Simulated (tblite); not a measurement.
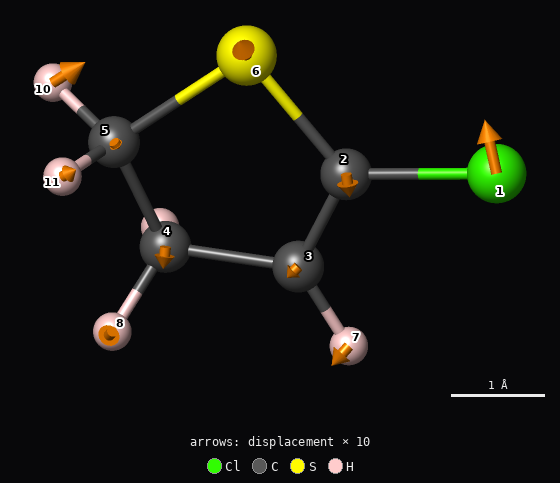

This is a relaxation of C₄H₅ClS. The starting structure is drawn; orange arrows show the displacements, magnified 10 times. The two geometries are superimposed by the best rigid fit.

Style: ball-and-stick. Shown at a tilt.

Theory: GFN2-xTB geometry optimisation, gas phase (tblite). 

### Atoms of which element are displaced furthest, and by how much?

Chlorine: up to 0.060 Å, against 0.044 Å for hydrogen.

### What did the optimiser do to the structure, and how much energy did it gain?

The largest move after the best rigid fit is that of the Cl atom, 0.060 Å. By element the largest moves are Cl 0.060 Å, H 0.044 Å, S 0.032 Å, C 0.027 Å. Some distances before and after: C–S 1.718 → 1.764 Å, C–S 1.822 → 1.834 Å, C–H 1.098 → 1.087 Å, C–C 1.509 → 1.498 Å. Bond angles that change, for instance: Cl–C–S 122.1° → 118.5°, Cl–C–C 122.7° → 126.3°, S–C–H 110.7° → 108.0°. The energy falls by 1.38 kcal/mol in 23 geometry steps. Cost: 0.12 s on 1 thread of Arm Neoverse V1, with other jobs on the host.
